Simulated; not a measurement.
BNSiZn

Input file:

```
basis:
  gaussian: {orbitals: def2-TZVPD}
crystal:
  periodic: [false, false, false]
  atoms:
    - symbol: B
      position_ang: [0.399878, -0.144923, -1.139637]
    - symbol: N
      position_ang: [0.370245, 0.445883, 0.084793]
    - symbol: Si
      position_ang: [0.063469, 1.312704, 1.398773]
    - symbol: Zn
      position_ang: [2.020498, -1.734493, -1.607079]
total_charge: 0
hamiltonian: {xc: pbe0}
output: {forces: true, orbitals: {seedname: orbitals}}
```

Run with:

```sh
dft run input.yaml --threads 1 --pin off --max-ram 2610MiB --events-out events.jsonl --progress --plain --runs-dir runs
```

Geometry: PBE0-D3(BJ)/pcseg-1.

Method: isolated molecule in a Gaussian basis; Kohn-Sham density functional theory, functional PBE0.

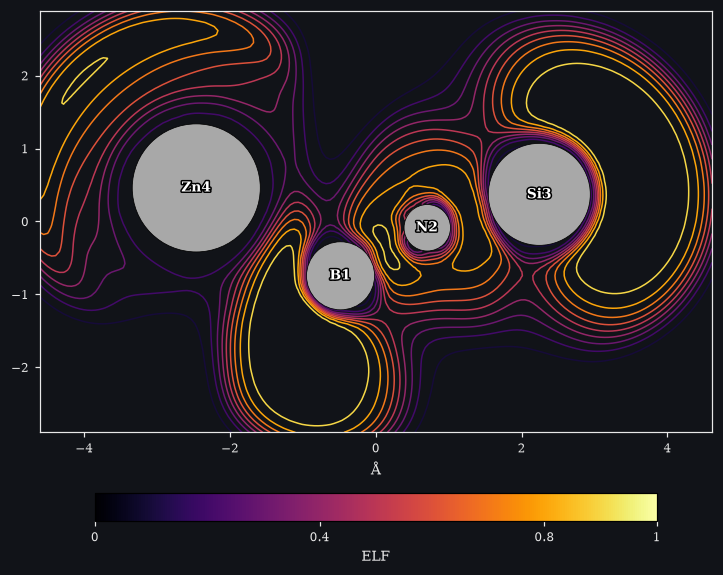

Figure 1. Electron localisation function on the molecular plane. Grey discs cover the atomic cores.

**Interpret the plot.**

The section cuts through B, N, Si and Zn sites.
B–N (1.36 Å): the ELF peaks at about 0.90 between the atoms (a polar covalent bond).
Si–N (1.60 Å): the ELF peaks at about 0.85 between the atoms: a polar covalent bond.
Zn–B (2.32 Å): the ELF peaks at about 0.90 in the valence shell of B, 0.8 Å from its nucleus, and is about 0.45 at the midpoint.
The ELF also peaks beside B1 and Si3, away from the bonds: lone-pair regions.

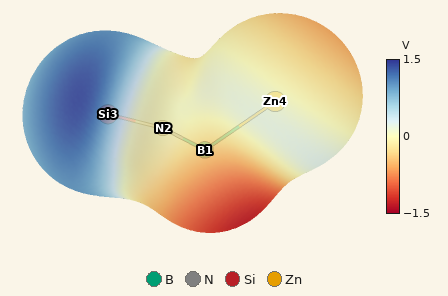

Figure 2. The molecular electrostatic potential painted on the density surface at 0.001 e/bohr³, seen at a tilt; the colour scale runs from red (negative) to blue (positive).

**Describe the electrostatic potential map.**

The most negative region (about −1.3 V) lies over N2, the most positive (about +1.4 V) over Si3. N2 is a likely acceptor of a hydrogen bond.

**How polar is the molecule by this calculation?**

Its dipole moment is 3.74 D.

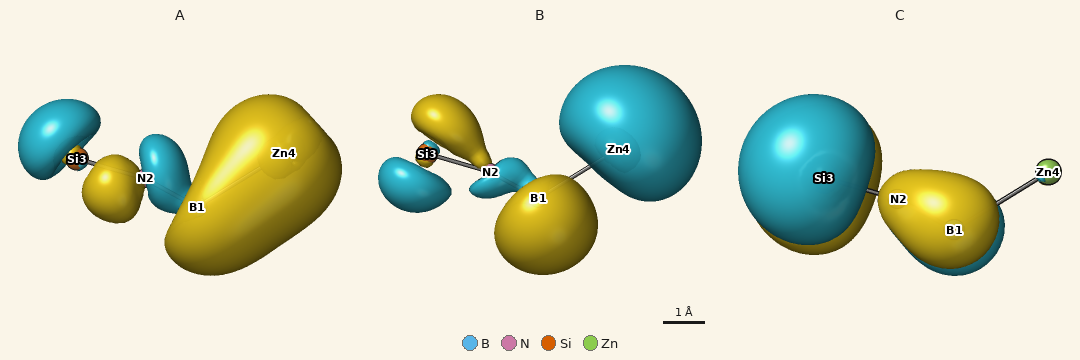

Figure 3. Three frontier orbitals at ±0.08 Å⁻³ᐟ² (yellow and cyan are the two phases), in no order.

**Which picture is the HOMO−1, the HOMO and the LUMO?**

A is the HOMO−1 (−8.05 eV). By Hirshfeld shares it lies mainly on B1 (about 40 %), Zn4 (about 40 %), N2 (about 10 %) and Si3 (about 10 %); it is symmetric in the molecular plane (an in-plane orbital: σ, lone-pair or in-plane π type). B is the HOMO (−4.73 eV). It lies mainly on Zn4 (about 50 %), B1 (about 35 %) and Si3 (about 10 %). C is the LUMO (−2.91 eV). It lies mainly on Si3 (about 75 %), B1 (about 15 %) and N2 (about 10 %); it changes sign across the molecular plane (π type); π-bonding across B1–N2.

**What is the HOMO–LUMO gap?**

1.82 eV between the orbital energies.

Timing: the run behind this (4 atoms in its input) needed 11 s of wall time on one thread of Arm Neoverse V2. The host was shared with other jobs. The program was a development build.
